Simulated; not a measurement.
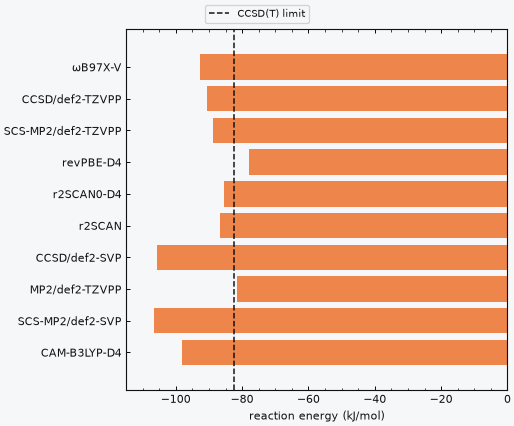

Electronic reaction energy of CH₉BSiSn ([SiH3]B[CH2][SnH3]) + CH₃FO (OCF) → CH₆BFOSi (FCOB[SiH3]) + CH₆Sn ([CH3][SnH3]) (SMILES in brackets) at several levels (functionals in def2-TZVPP unless a basis is named), isolated molecules at PBE0-D4 triple-zeta geometries, minima by their frequencies, no zero-point or thermal terms. The line is frozen-core CCSD(T) at the basis limit (MP2 extrapolated from triple and quadruple zeta, plus CCSD(T) less MP2 in a smaller set). No dispersion term is added to r2SCAN. The distance of CCSD/def2-TZVPP, SCS-MP2/def2-TZVPP, CCSD/def2-SVP, MP2/def2-TZVPP and SCS-MP2/def2-SVP to the limit includes basis error. Core potentials past Kr. The limit lies 4.9 kJ/mol from CCSD(T)/def2-TZVPP, so the line itself is uncertain by a part of that.

Question: What do zero-point energy and temperature add?

Answer: Zero-point change −0.5 kJ/mol; at 298.15 K and 1 bar the CCSD(T) limit plus thermal terms gives an enthalpy of reaction of −83.2 and a free energy of −80.5 kJ/mol (harmonic PBE0-D4 modes, ideal gas).

Question: Give the values.

Answer:
| level | kJ/mol | less CCSD(T) limit |
| --- | --- | --- |
| ωB97X-V | −92.8 | −10.4 |
| CCSD/def2-TZVPP | −90.4 | −8.0 |
| SCS-MP2/def2-TZVPP | −88.8 | −6.3 |
| revPBE-D4 | −77.9 | 4.6 |
| r2SCAN0-D4 | −85.5 | −3.1 |
| r2SCAN | −86.5 | −4.1 |
| CCSD/def2-SVP | −105.6 | −23.2 |
| MP2/def2-TZVPP | −81.5 | 0.9 |
| SCS-MP2/def2-SVP | −106.5 | −24.0 |
| CAM-B3LYP-D4 | −98.2 | −15.8 |
| CCSD(T) limit | −82.4 | 0.0 |

Caveats: outer-core shells are correlated without core-valence functions, which makes the correlated values less sure; spin-orbit coupling is left out, and with Sn it can shift these values; one conformer of each flexible molecule.
